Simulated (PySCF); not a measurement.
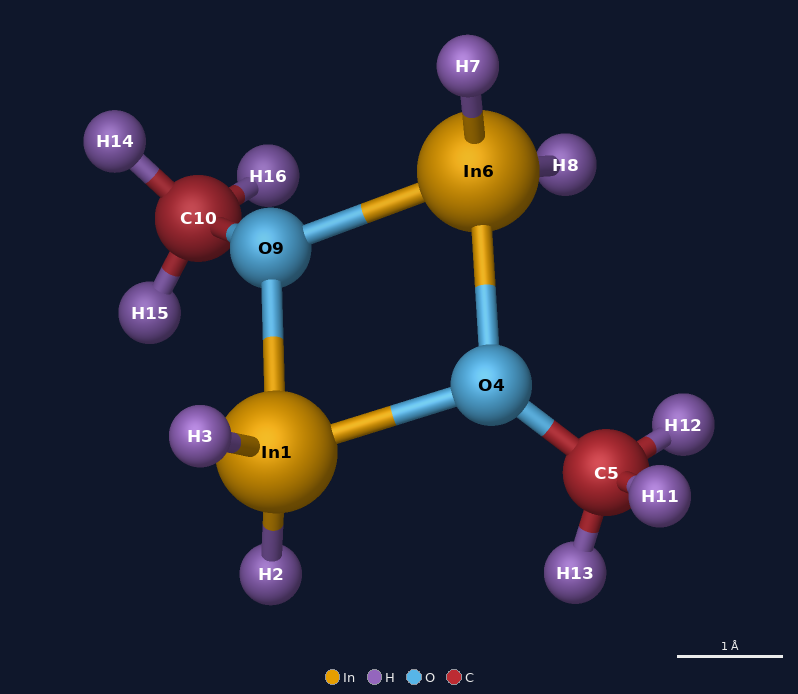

The geometry was computed by an optimisation with PBE0-D3(BJ)/def2-SVP. No frequency run is at hand to confirm it as a minimum.

> How are the neighbours of atom 10 arranged?

C10 has 4 neighbours (O9 at 1.40, H14 at 1.10, H15 at 1.11, H16 at 1.11 Å); the arrangement is tetrahedral.

> How are the neighbours of atom 5 arranged?

C5 has 4 neighbours (O4 at 1.40, H11 at 1.11, H12 at 1.11, H13 at 1.11 Å); the arrangement is tetrahedral.

> What is the dihedral angle C5–O4–In6–O9?

139° in size, that is anticlinal.

The PBE0-D3(BJ)/def2-SVP geometry optimisation behind this (16 atoms in its input) needed 4.1 min on one thread of Arm Neoverse V1, with a peak memory of 0.64 GiB. The host was shared with other jobs, which can slow a run.
